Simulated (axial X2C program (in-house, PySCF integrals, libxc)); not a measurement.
## Relativistic diatomic calculation for DbCl⁻

- system: DbCl⁻, single determinant with Ω = 1/2.
- method: B97-3, two-component X2C with atomic mean-field Coulomb and Gaunt terms, Db dyall-acv3z, Cl dyall-av3z (cores contracted) (axial X2C program (in-house, PySCF integrals, libxc))

### Input
```
{"zs": [105, 17], "q": -1, "bas": ["dyall-acv3z", "dyall-av3z"], "levels": ["PBE0", "HF", "B97-3"], "cc": true, "r0": 2.48, "thr": -1.0, "nmax": 90, "npts": 10, "nst": 2, "ntry": 6}
```

The line is the task of a batch: nuclear charges, charge, bases, the levels to run, a first guess of the distance and further settings. This report covers B97-3 with spin-orbit coupling. The log is that of the reference distance 2.468 Å.

Hardware: 1 thread of AMD EPYC (Zen 3), 24 GiB of memory available, shared host.

The run was one of a batch that the task file lists, launched with:
```bash
python <driver script> task.json out
```

### Output
```
two-component X2C + atomic mean field  B97-3
basis functions 293  fitting functions 1323  grid points 5081
iter        total energy     max residual
   1     -40104.097362659     2.65e-01
   2     -40104.098650553     4.55e-03
   3     -40104.098661196     2.27e-02
   4     -40104.098723602     9.84e-04
   5     -40104.098726128     3.88e-04
   6     -40104.098727731     1.86e-04
   7     -40104.098728958     2.95e-04
   8     -40104.098729474     1.94e-04
   9     -40104.098729937     7.91e-05
  10     -40104.098730296     1.11e-04
  11     -40104.098730453     1.00e-04
  12     -40104.098730506     1.81e-05
  13     -40104.098730515     9.72e-06
converged
one-electron -54887.20728352  Coulomb 15108.24286216  exact exchange -174.05125868  xc functional -484.50173501  nuclear repulsion 382.73149169  atomic mean-field constant -49.31280716
```

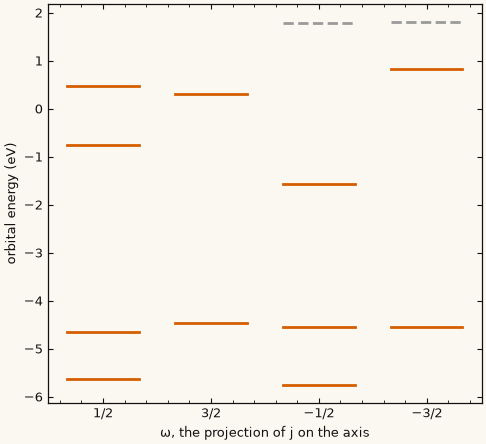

Orbital energies near the frontier at 2.47 Å, filled (solid) and empty (dashed). The highest filled spinor (−3/2; 86 % Db d, 6 % Db p) lies at 0.83 eV, the lowest empty one (−1/2; 99 % Db p) at 1.79 eV. A filled level above zero is held only by the finite basis .

### Outcome

```
   quantity                                        value
    outcome  not converged in a step after the SCF shown
  wall time                                        2.5 s
peak memory                                     0.91 GiB
```

### What went wrong

The SCF whose log is shown converged, but a later step did not. The run therefore gave no full result.
